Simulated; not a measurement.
## Nudged elastic band of B$_{2}$SiH$_{4}$OF$_{2}$

System: B$_{2}$SiH$_{4}$OF$_{2}$.
Method: RKS r2SCANh-D4/STO-3G.

It belongs to a series of runs on one base structure; here: band between the two ends.

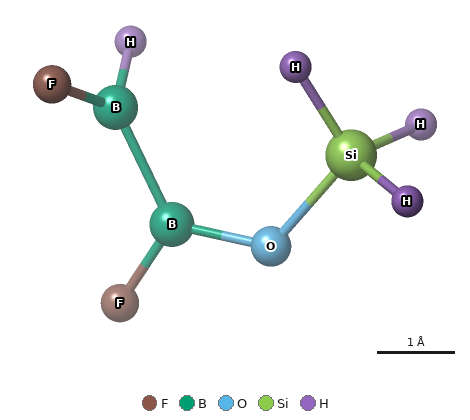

*The starting structure (ball-and-stick view, seen at a tilt).*

Bond lengths as drawn: B–B 1.71 Å, B–F 1.32 to 1.33 Å, B–H 1.19 Å, B–O 1.36 Å, H–Si 1.44 to 1.45 Å and O–Si 1.71 Å.

Input:
```yaml
crystal:
  periodic: [false, false, false]
  atoms:
    - { symbol: F, position_ang: [1.599924, 0.609501, 2.007888] }
    - { symbol: B, position_ang: [0.566915, -0.09893, 1.601684] }
    - { symbol: B, position_ang: [0.621489, -1.125213, 0.239841] }
    - { symbol: F, position_ang: [1.184585, -2.329092, 0.325481] }
    - { symbol: O, position_ang: [0.080716, -0.846057, -0.981209] }
    - { symbol: Si, position_ang: [-0.719073, 0.629831, -1.283932] }
    - { symbol: H, position_ang: [-0.418521, 0.003434, 2.257987] }
    - { symbol: H, position_ang: [-2.143725, 0.385215, -1.316674] }
    - { symbol: H, position_ang: [-0.273539, 1.098921, -2.575492] }
    - { symbol: H, position_ang: [-0.415671, 1.621289, -0.272674] }
basis:
  gaussian: { orbitals: STO-3G }
hamiltonian:
  xc: r2scanh
  dispersion: d4
neb:
  order_check: false
  images: 5
  f_tol: 0.05
  max_iterations: 60
  final_atoms:
    - { symbol: F, position_ang: [0.9798507, 0.44212117, 2.41980232] }
    - { symbol: B, position_ang: [0.22632489, -0.31733973, 1.65241805] }
    - { symbol: B, position_ang: [0.78915386, -1.02450444, 0.20524174] }
    - { symbol: F, position_ang: [1.57231021, -2.10128302, 0.23906052] }
    - { symbol: O, position_ang: [0.46809705, -0.60569154, -1.05295569] }
    - { symbol: Si, position_ang: [-0.55571231, 0.73509066, -1.30627498] }
    - { symbol: H, position_ang: [-0.88267084, -0.49970583, 2.0372869] }
    - { symbol: H, position_ang: [-0.63091286, 1.57976662, -0.132699] }
    - { symbol: H, position_ang: [-1.87680867, 0.2562966, -1.64687233] }
    - { symbol: H, position_ang: [-0.00653203, 1.4841485, -2.41210754] }
  initial_path:
    images:
      - { positions_ang: [[1.599924, 0.609501, 2.007888], [0.566915, -0.09893, 1.601684], [0.621489, -1.125213, 0.239841], [1.184585, -2.329092, 0.325481], [0.080716, -0.846057, -0.981209], [-0.719073, 0.629831, -1.283932], [-0.418521, 0.003434, 2.257987], [-2.143725, 0.385215, -1.316674], [-0.273539, 1.098921, -2.575492], [-0.415671, 1.621289, -0.272674]] }
      - { positions_ang: [[1.39858151, 0.72589176, 2.06035211], [0.55348969, -0.18594472, 1.68724052], [0.56168689, -1.04703137, 0.24942732], [0.85203004, -2.29942511, 0.22522457], [0.35993671, -0.57172388, -0.92847273], [-0.65083685, 0.66515919, -1.33265253], [-0.19614281, -0.35652994, 2.42161406], [-1.97935235, 0.33779099, -1.10836672], [-0.40297006, 0.86501224, -2.65556121], [-0.41332277, 1.81569984, -0.61590539]] }
      - { positions_ang: [[1.19723902, 0.84228251, 2.11281621], [0.54006438, -0.27295943, 1.77279705], [0.50188478, -0.96884974, 0.25901364], [0.51947508, -2.26975823, 0.12496814], [0.63915742, -0.29739075, -0.87573645], [-0.5826007, 0.70048737, -1.38137306], [0.02623539, -0.71649388, 2.58524112], [-1.8149797, 0.29036698, -0.90005945], [-0.53240112, 0.63110349, -2.73563042], [-0.41097454, 2.01011068, -0.95913678]] }
      - { positions_ang: [[0.99589652, 0.95867327, 2.16528032], [0.52663907, -0.35997415, 1.85835357], [0.44208267, -0.89066812, 0.26859997], [0.18692012, -2.24009134, 0.02471171], [0.91837813, -0.02305763, -0.82300018], [-0.51436455, 0.73581556, -1.4300936], [0.24861358, -1.07645782, 2.74886818], [-1.65060704, 0.24294297, -0.69175217], [-0.66183219, 0.39719473, -2.81569963], [-0.40862631, 2.20452152, -1.30236817]] }
      - { positions_ang: [[0.99054791, 0.78648924, 2.25012099], [0.42653434, -0.34576268, 1.78970839], [0.55777307, -0.93528022, 0.24748056], [0.64871681, -2.1938219, 0.09616131], [0.76828444, -0.21726893, -0.89965201], [-0.52814714, 0.73557393, -1.38882072], [-0.12848123, -0.88420716, 2.51167442], [-1.31070898, 0.68855085, -0.50540111], [-1.06682435, 0.35022869, -2.42609053], [-0.27459488, 1.96439718, -1.67228129]] }
      - { positions_ang: [[0.98519931, 0.6143052, 2.33496166], [0.32642961, -0.3315512, 1.72106322], [0.67346346, -0.97989233, 0.22636115], [1.11051351, -2.14755246, 0.16761092], [0.61819074, -0.41148024, -0.97630385], [-0.54192973, 0.73533229, -1.34754785], [-0.50557603, -0.6919565, 2.27448066], [-0.97081092, 1.13415874, -0.31905006], [-1.47181651, 0.30326265, -2.03648143], [-0.14056345, 1.72427284, -2.04219441]] }
      - { positions_ang: [[0.9798507, 0.44212117, 2.41980232], [0.22632489, -0.31733973, 1.65241805], [0.78915386, -1.02450444, 0.20524174], [1.57231021, -2.10128302, 0.23906052], [0.46809705, -0.60569154, -1.05295569], [-0.55571231, 0.73509066, -1.30627498], [-0.88267084, -0.49970583, 2.0372869], [-0.63091286, 1.57976662, -0.132699], [-1.87680867, 0.2562966, -1.64687233], [-0.00653203, 1.4841485, -2.41210754]] }
```

Run on 1 thread of Intel Xeon (Sapphire Rapids), 64 GiB of memory available, shared host.

Command:
```bash
dft run input.yaml --threads 1 --pin off --max-ram 2048MiB --backend cpu --events-out ev --progress --plain --runs-dir out
```

Log:
```
Engine: dft, x86_64-unknown-linux-gnu
Functional definition: r2SCANh
  parameter a = 0.1
  parameter k0 = 0.174
  parameter k1 = 0.065
  parameter a1 = 4.9479
  exchange = (1 - a)*r2scan_x(k0 = k0, k1 = k1, a1 = a1) + a*exact_x
  correlation = r2scan_c
551 factors; integrals over basis functions are off by at most 1.8e-5 eV
mean field evaluation 1: about -16560.0203 eV, gradient 2.3e1 eV
mean field evaluation 2: about -16559.0246 eV, gradient 3.2e1 eV
mean field evaluation 4: about -16561.6826 eV, gradient 1.9e0 eV
mean field evaluation 8: about -16561.6058 eV, gradient 1.3e-1 eV
mean field -16561.60583071 eV, -608.6277884188 hartree, gradient 8.9e-6 eV, S^2 0.000000; 0 other end points of the search recorded, 0 dependent functions left out
the calculation of the forces begins
reference -16561.60583592 eV, -608.6277886105 hartree; 27, 27 occupied and 11, 11 virtual orbitals, 551 factors
553 factors; integrals over basis functions are off by at most 3.1e-5 eV
mean field evaluation 16: about -16560.0200 eV, gradient 2.3e1 eV
mean field -16561.60602782 eV, -608.6277956626 hartree, gradient 9.1e-6 eV, S^2 0.000000; 0 other end points of the search recorded, 0 dependent functions left out
[... from here on the field's lines of each further geometry are left out, up to the last ...]
NEB iter   1: max|band force component| = 9.739e0 eV/Å  barrier→ = 3.6108 eV  barrier← = 3.6110 eV  Δτ_max = 0.1996 Å  (159 SCF iters)
NEB iter   2: max|band force component| = 2.929e0 eV/Å  barrier→ = 0.7492 eV  barrier← = 0.7494 eV  Δτ_max = 0.2000 Å  (134 SCF iters)
NEB iter   3: max|band force component| = 2.089e0 eV/Å  barrier→ = 0.5728 eV  barrier← = 0.5731 eV  Δτ_max = 0.1888 Å  (151 SCF iters)
NEB iter   4: max|band force component| = 1.952e0 eV/Å  barrier→ = 0.5031 eV  barrier← = 0.5034 eV  Δτ_max = 0.2000 Å  (142 SCF iters)
NEB iter   5: max|band force component| = 1.132e0 eV/Å  barrier→ = 0.3636 eV  barrier← = 0.3638 eV  Δτ_max = 0.1930 Å  (139 SCF iters)
NEB iter   6: max|band force component| = 7.440e-1 eV/Å  barrier→ = 0.2569 eV  barrier← = 0.2571 eV  Δτ_max = 0.2000 Å  (138 SCF iters)
NEB iter   7: max|band force component| = 8.955e-1 eV/Å  barrier→ = 0.1725 eV  barrier← = 0.1727 eV  Δτ_max = 0.0989 Å  (140 SCF iters)
NEB iter   8: max|band force component| = 7.168e-1 eV/Å  barrier→ = 0.1159 eV  barrier← = 0.1161 eV  Δτ_max = 0.1008 Å  (128 SCF iters)
NEB iter   9: max|band force component| = 3.118e-1 eV/Å  barrier→ = 0.0596 eV  barrier← = 0.0598 eV  CI = image 3  Δτ_max = 0.1987 Å  (130 SCF iters)
NEB iter  10: max|band force component| = 3.737e-1 eV/Å  barrier→ = 0.0413 eV  barrier← = 0.0416 eV  CI = image 3  Δτ_max = 0.1002 Å  (127 SCF iters)
NEB iter  11: max|band force component| = 4.826e-1 eV/Å  barrier→ = 0.0431 eV  barrier← = 0.0434 eV  CI = image 3  Δτ_max = 0.0499 Å  (127 SCF iters)
NEB iter  12: max|band force component| = 2.650e-1 eV/Å  barrier→ = 0.0344 eV  barrier← = 0.0346 eV  CI = image 3  Δτ_max = 0.1002 Å  (128 SCF iters)
NEB iter  13: max|band force component| = 3.129e-1 eV/Å  barrier→ = 0.0327 eV  barrier← = 0.0329 eV  CI = image 2  Δτ_max = 0.0993 Å  (125 SCF iters)
NEB iter  14: max|band force component| = 1.584e-1 eV/Å  barrier→ = 0.0316 eV  barrier← = 0.0318 eV  CI = image 2  Δτ_max = 0.0486 Å  (129 SCF iters)
NEB iter  15: max|band force component| = 1.182e-1 eV/Å  barrier→ = 0.0304 eV  barrier← = 0.0306 eV  CI = image 2  Δτ_max = 0.0584 Å  (128 SCF iters)
NEB iter  16: max|band force component| = 8.426e-2 eV/Å  barrier→ = 0.0292 eV  barrier← = 0.0295 eV  CI = image 2  Δτ_max = 0.0786 Å  (129 SCF iters)
NEB iter  17: max|band force component| = 6.125e-1 eV/Å  barrier→ = 0.0300 eV  barrier← = 0.0302 eV  CI = image 3  Δτ_max = 0.0393 Å  (126 SCF iters)
NEB iter  18: max|band force component| = 2.920e-1 eV/Å  barrier→ = 0.0290 eV  barrier← = 0.0292 eV  CI = image 2  Δτ_max = 0.0783 Å  (127 SCF iters)
NEB iter  19: max|band force component| = 7.280e-1 eV/Å  barrier→ = 0.0368 eV  barrier← = 0.0370 eV  CI = image 3  Δτ_max = 0.0392 Å  (129 SCF iters)
NEB iter  20: max|band force component| = 2.800e-1 eV/Å  barrier→ = 0.0324 eV  barrier← = 0.0326 eV  CI = image 2  Δτ_max = 0.0660 Å  (121 SCF iters)
NEB iter  21: max|band force component| = 8.001e-1 eV/Å  barrier→ = 0.0312 eV  barrier← = 0.0314 eV  CI = image 3  Δτ_max = 0.0786 Å  (129 SCF iters)
NEB iter  22: max|band force component| = 2.666e-1 eV/Å  barrier→ = 0.0276 eV  barrier← = 0.0278 eV  CI = image 3  Δτ_max = 0.1232 Å  (127 SCF iters)
NEB iter  23: max|band force component| = 1.090e-1 eV/Å  barrier→ = 0.0275 eV  barrier← = 0.0277 eV  CI = image 3  Δτ_max = 0.0872 Å  (122 SCF iters)
NEB iter  24: max|band force component| = 1.362e-1 eV/Å  barrier→ = 0.0273 eV  barrier← = 0.0275 eV  CI = image 3  Δτ_max = 0.0282 Å  (122 SCF iters)
NEB iter  25: max|band force component| = 8.102e-2 eV/Å  barrier→ = 0.0271 eV  barrier← = 0.0273 eV  CI = image 3  Δτ_max = 0.0405 Å  (123 SCF iters)
NEB iter  26: max|band force component| = 8.955e-2 eV/Å  barrier→ = 0.0274 eV  barrier← = 0.0276 eV  CI = image 3  Δτ_max = 0.0203 Å  (124 SCF iters)
NEB iter  27: max|band force component| = 7.811e-2 eV/Å  barrier→ = 0.0267 eV  barrier← = 0.0269 eV  CI = image 3  Δτ_max = 0.0203 Å  (118 SCF iters)
NEB iter  28: max|band force component| = 4.032e-2 eV/Å  barrier→ = 0.0267 eV  barrier← = 0.0269 eV  CI = image 3  Δτ_max = 0.0203 Å  (219 SCF iters)
NEB iter  29: max|band force component| = 6.521e-2 eV/Å  barrier→ = 0.0268 eV  barrier← = 0.0270 eV  CI = image 3  Δτ_max = 0.0405 Å  (26 SCF iters)
NEB iter  30: max|band force component| = 5.417e-2 eV/Å  barrier→ = 0.0273 eV  barrier← = 0.0275 eV  CI = image 3  Δτ_max = 0.0405 Å  (118 SCF iters)
NEB iter  31: max|band force component| = 5.190e-2 eV/Å  barrier→ = 0.0279 eV  barrier← = 0.0281 eV  CI = image 3  Δτ_max = 0.0405 Å  (118 SCF iters)
the calculation of the forces begins
reference -16561.60357792 eV, -608.6277056304 hartree; 27, 27 occupied and 11, 11 virtual orbitals, 553 factors
553 factors; integrals over basis functions are off by at most 2.4e-5 eV
mean field -16561.57700801 eV, -608.6267292044 hartree, gradient 1.1e-5 eV, S^2 0.000000; 1 other end points of the search recorded, 0 dependent functions left out
the calculation of the forces begins
reference -16561.57701336 eV, -608.6267294010 hartree; 27, 27 occupied and 11, 11 virtual orbitals, 553 factors
NEB iter  32: max|band force component| = 2.429e-2 eV/Å  barrier→ = 0.0287 eV  barrier← = 0.0289 eV  CI = image 3  Δτ_max = 0.0000 Å  (245 SCF iters)
```

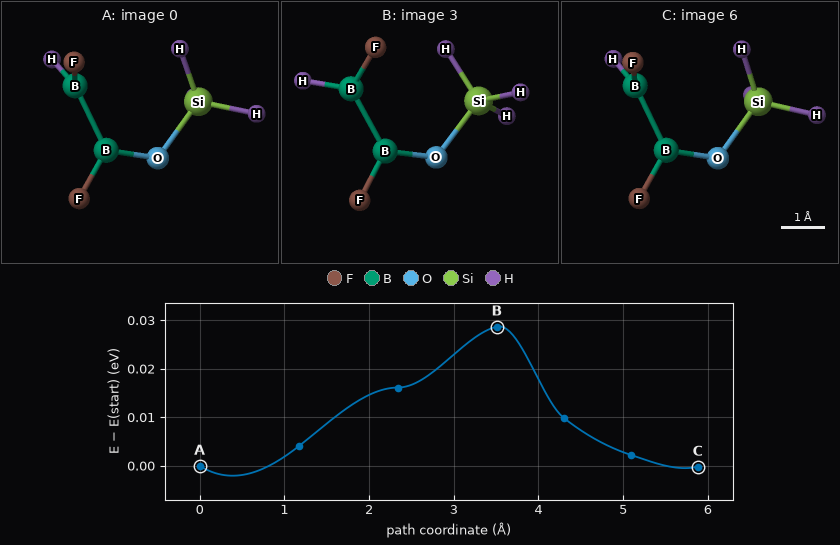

*Images of the last band (counted from 0; ball-and-stick, seen at a tilt) above the energy along the path; the line is a cubic interpolation that uses the forces.*

The highest image is number 3, 0.029 eV above the start and 0.029 eV above the end (the climbing image); start and end have the same energy. The path is 5.88 Å long. The band converged in 32 iterations.

```
Total energy: -16561.62954813 eV, -608.6286600180 hartree
Atom 0 at     0.395135     0.896929     1.997448 Å, force     0.015892    -0.007806     0.005611 eV/Å
Atom 1 at     0.261592    -0.377951     1.694900 Å, force    -0.004999    -0.007207    -0.007105 eV/Å
Atom 2 at     0.748331    -1.034239     0.195521 Å, force     0.004476     0.023448    -0.009833 eV/Å
Atom 3 at     1.545285    -2.101369     0.196547 Å, force     0.007343    -0.010925    -0.001194 eV/Å
Atom 4 at     0.389164    -0.613546    -1.051313 Å, force    -0.002688    -0.005128     0.017217 eV/Å
Atom 5 at    -0.565540     0.773430    -1.319482 Å, force     0.001353    -0.005642     0.001071 eV/Å
Atom 6 at    -0.208149    -1.063992     2.541915 Å, force    -0.012017     0.013008    -0.003550 eV/Å
Atom 7 at    -1.415392     1.073044    -0.188062 Å, force    -0.003386    -0.002785    -0.004333 eV/Å
Atom 8 at    -1.374734     0.501445    -2.482748 Å, force     0.000177     0.001598    -0.000731 eV/Å
Atom 9 at     0.307408     1.895148    -1.581826 Å, force    -0.006151     0.001439     0.002847 eV/Å
Dipole moment:    -0.152303     0.302545    -0.120713 e Å
this run last wrote the band of iteration 32 to [file]; this run last wrote the band within `neb.f_tol` of iteration 28 to [file]
```

The last band as extended XYZ (Å, eV, eV/Å):
```
10
Properties=species:S:1:pos:R:3:forces:R:3 image=0 energy=-16561.65825
F     1.5999    0.6095    2.0079   -0.0283  -0.0156  -0.0089
B     0.5669   -0.0989    1.6017    0.0197   0.0070   0.0153
B     0.6215   -1.1252    0.2398   -0.0053   0.0066  -0.0083
F     1.1846   -2.3291    0.3255    0.0011   0.0027   0.0027
O     0.0807   -0.8461   -0.9812    0.0028  -0.0074   0.0052
Si   -0.7191    0.6298   -1.2839   -0.0124   0.0200  -0.0102
H    -0.4185    0.0034    2.2580    0.0098   0.0027  -0.0086
H    -2.1437    0.3852   -1.3167    0.0279   0.0065   0.0031
H    -0.2735    1.0989   -2.5755   -0.0088  -0.0092   0.0255
H    -0.4157    1.6213   -0.2727   -0.0067  -0.0134  -0.0159
10
Properties=species:S:1:pos:R:3:forces:R:3 image=1 energy=-16561.65421
F     1.3764    0.4910    2.2519    0.0073  -0.0049   0.0015
B     0.4269   -0.1646    1.6195    0.0021   0.0016   0.0020
B     0.7109   -1.0865    0.2133   -0.0011   0.0029   0.0036
F     1.3849   -2.2333    0.2720   -0.0026  -0.0020   0.0006
O     0.2539   -0.7686   -1.0337    0.0070  -0.0023  -0.0056
Si   -0.6615    0.6528   -1.2843   -0.0058  -0.0005   0.0018
H    -0.6611   -0.0747    2.0886   -0.0002   0.0082  -0.0052
H    -1.9897    0.4980   -0.7356   -0.0057  -0.0034  -0.0048
H    -0.7378    0.8367   -2.7126    0.0033   0.0018  -0.0006
H    -0.0198    1.7981   -0.6764   -0.0044  -0.0014   0.0069
10
Properties=species:S:1:pos:R:3:forces:R:3 image=2 energy=-16561.64211
F     0.9815    0.7438    2.1545    0.0057  -0.0077   0.0036
B     0.3065   -0.2679    1.6498   -0.0085   0.0130  -0.0040
B     0.7507   -1.0516    0.2023    0.0018   0.0015  -0.0029
F     1.5158   -2.1406    0.2435   -0.0011  -0.0035   0.0008
O     0.3471   -0.7000   -1.0547    0.0071   0.0107   0.0040
Si   -0.5978    0.7028   -1.3003    0.0033  -0.0116   0.0030
H    -0.6468   -0.6106    2.2696   -0.0014  -0.0037  -0.0032
H    -1.6968    0.7662   -0.3619   -0.0022   0.0027   0.0020
H    -1.1008    0.6237   -2.6494   -0.0051  -0.0002   0.0010
H     0.2238    1.8832   -1.1506    0.0002  -0.0011  -0.0043
10
Properties=species:S:1:pos:R:3:forces:R:3 image=3 energy=-16561.62954
F     0.3951    0.8969    1.9974    0.0159  -0.0078   0.0056
B     0.2616   -0.3780    1.6949   -0.0050  -0.0072  -0.0071
B     0.7483   -1.0342    0.1955    0.0045   0.0234  -0.0098
F     1.5453   -2.1014    0.1965    0.0073  -0.0109  -0.0012
O     0.3892   -0.6135   -1.0513   -0.0027  -0.0051   0.0172
Si   -0.5655    0.7734   -1.3195    0.0014  -0.0056   0.0011
H    -0.2081   -1.0640    2.5419   -0.0120   0.0130  -0.0036
H    -1.4154    1.0730   -0.1881   -0.0034  -0.0028  -0.0043
H    -1.3747    0.5014   -2.4827    0.0002   0.0016  -0.0007
H     0.3074    1.8951   -1.5818   -0.0062   0.0014   0.0028
10
Properties=species:S:1:pos:R:3:forces:R:3 image=4 energy=-16561.64840
F     0.9006    0.7438    2.1663    0.0075  -0.0020   0.0039
B     0.2976   -0.3091    1.6548    0.0031  -0.0007   0.0032
B     0.7742   -1.0328    0.1856   -0.0039   0.0009  -0.0055
F     1.5723   -2.0987    0.2019    0.0002   0.0017   0.0011
O     0.3666   -0.6588   -1.0624    0.0042   0.0103   0.0040
Si   -0.6057    0.7244   -1.2958    0.0025  -0.0065  -0.0024
H    -0.6040   -0.7459    2.2923   -0.0107   0.0009  -0.0069
H    -1.3777    1.0419   -0.1133    0.0027  -0.0004   0.0026
H    -1.4874    0.4398   -2.4017   -0.0035  -0.0027   0.0034
H     0.2467    1.8444   -1.6248   -0.0020  -0.0015  -0.0035
10
Properties=species:S:1:pos:R:3:forces:R:3 image=5 energy=-16561.65600
F     1.0084    0.5769    2.3032   -0.0003  -0.0012   0.0020
B     0.2808   -0.3097    1.6569    0.0005   0.0022  -0.0005
B     0.7765   -1.0301    0.1922   -0.0026  -0.0030   0.0000
F     1.5607   -2.1065    0.2109    0.0012   0.0008  -0.0002
O     0.3969   -0.6364   -1.0573    0.0026   0.0025   0.0006
Si   -0.5934    0.7300   -1.3022    0.0001   0.0001   0.0000
H    -0.7495   -0.6031    2.1702   -0.0015  -0.0011  -0.0014
H    -1.0124    1.3218   -0.0492    0.0022   0.0015   0.0001
H    -1.7487    0.3093   -2.0591   -0.0015  -0.0009   0.0023
H     0.1638    1.6967   -2.0629   -0.0008  -0.0008  -0.0027
10
Properties=species:S:1:pos:R:3:forces:R:3 image=6 energy=-16561.65846
F     0.9799    0.4421    2.4198   -0.0182  -0.0141  -0.0143
B     0.2263   -0.3173    1.6524    0.0238   0.0053   0.0100
B     0.7892   -1.0245    0.2052    0.0022  -0.0006  -0.0049
F     1.5723   -2.1013    0.2391   -0.0052   0.0053   0.0049
O     0.4681   -0.6057   -1.0530    0.0057  -0.0088   0.0022
Si   -0.5557    0.7351   -1.3063   -0.0215   0.0195  -0.0096
H    -0.8827   -0.4997    2.0373   -0.0017   0.0035  -0.0002
H    -0.6309    1.5798   -0.1327   -0.0006  -0.0045  -0.0119
H    -1.8768    0.2563   -1.6469    0.0236   0.0067   0.0063
H    -0.0065    1.4841   -2.4121   -0.0082  -0.0123   0.0176
```

Results in brief:

```csv
quantity,value
outcome,converged
"highest image above the start",0.029 eV
"highest image above the end",0.029 eV
wall time,6.5 min
peak memory,0.14 GiB
```

Notes:

Whether the highest image is a saddle point, and of what order, was not checked.
